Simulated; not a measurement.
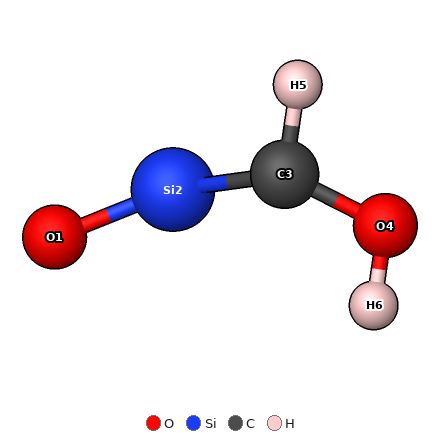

The system is CH₂O₂Si, SMILES O=[Si]=CO; the picture shows the reference structure. 
- Coordinates scanned: (1) dihedral Si2–C3–O4–H6; (2) dihedral O1–Si2–C3–O4.
- Nothing is relaxed (all other coordinates rigid).
- Grid: 10 × 10 points. At 10 points there is no value.
- Points are written as (first, second).
- All energies are given in kcal/mol relative to the relaxed molecule at the same level.
- Energies and slopes of some neighbouring points disagree (a jump in structure or state, or too coarse a mesh). The restricted reference is unstable at some or all points, so the energies there are unreliable.
- Theory: RHF-MP2, frozen core/def2-TZVP.

Its coordinates:

```xyz
6

O     0.2583   -2.6699   -0.2574
Si   -0.3084   -1.3061    0.1683
C     0.2117    0.4518    0.3612
O    -0.2390    1.4943   -0.3827
H     0.1107    0.7076    1.4241
H    -0.0333    1.3223   -1.3136
```

Range: dihedral Si2–C3–O4–H6 from −180 to 144°; dihedral O1–Si2–C3–O4 from −180 to 144°.

**What landscape does the calculation give?**

The lowest grid point is at (−72°, 108°), 0.6 kcal/mol from the relaxed molecule at the same level. Some other grid points that lie below all their computed neighbours, which need not make them true minima: (108°, 108°) (2.0 kcal/mol higher). The highest grid point, (108°, −72°), lies 42.7 kcal/mol above the lowest.

| dihedral O1–Si2–C3–O4 ↓, dihedral Si2–C3–O4–H6 → | −180 | −144 | −108 | −72 | −36 | 0 | 36 | 72 | 108 | 144 |
| --- | --- | --- | --- | --- | --- | --- | --- | --- | --- | --- |
| 144 | 8.3 | 10.2 | 5.8 | – | 3.0 | 9.5 | 12.4 | – | 3.2 | – |
| 108 | 8.0 | 10.6 | 5.9 | 0.6 | 1.6 | 8.5 | 12.2 | 7.4 | 2.6 | 3.2 |
| 72 | 11.6 | 14.2 | 8.9 | – | 3.6 | 10.6 | 14.5 | 10.0 | 5.4 | – |
| 36 | 19.1 | 20.8 | 15.0 | 9.2 | 10.0 | 16.5 | 19.5 | 15.2 | 11.6 | 13.5 |
| 0 | 31.1 | – | 24.7 | 20.4 | 21.8 | 27.4 | 28.1 | 24.1 | 22.0 | 25.1 |
| −36 | 33.9 | 31.4 | 34.0 | 37.7 | 36.6 | 34.3 | 34.6 | 37.2 | 36.5 | 41.2 |
| −72 | 31.7 | 29.4 | 33.1 | – | 35.9 | – | 34.1 | 38.3 | 43.2 | 39.0 |
| −108 | 31.6 | 27.5 | 28.4 | 31.3 | 35.6 | 34.3 | 32.3 | 31.8 | 34.5 | 38.5 |
| −144 | 23.5 | 21.0 | 17.3 | 16.1 | 19.1 | 24.4 | 23.9 | – | 18.6 | – |
| −180 | 13.3 | 13.5 | 9.3 | 6.3 | 8.4 | 14.5 | 16.1 | 11.1 | 8.2 | 9.8 |

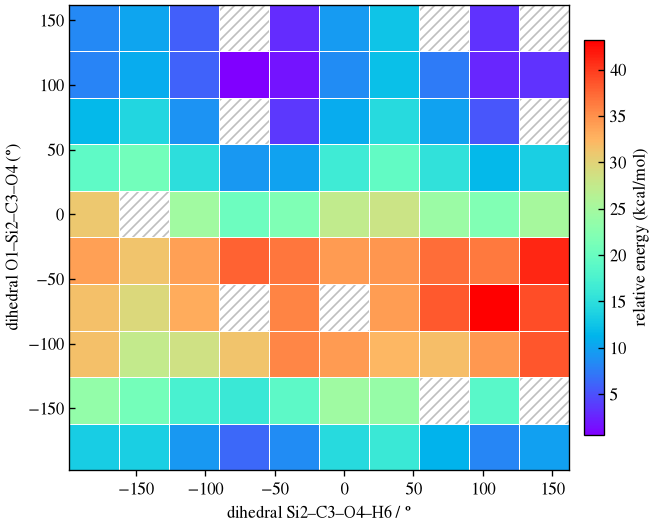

Drawn: one coloured cell a grid point, hatched blanks where no value was computed.

Each point was launched as `dft run input.yaml --threads 1 --pin off --max-ram 2560MiB --backend cpu --events-out ev --progress --plain --runs-dir out`. Time for the 90 points that were run: 14 min on 1 thread of Intel(R) Xeon(R) Platinum 8488C (Sapphire Rapids), on a shared host.
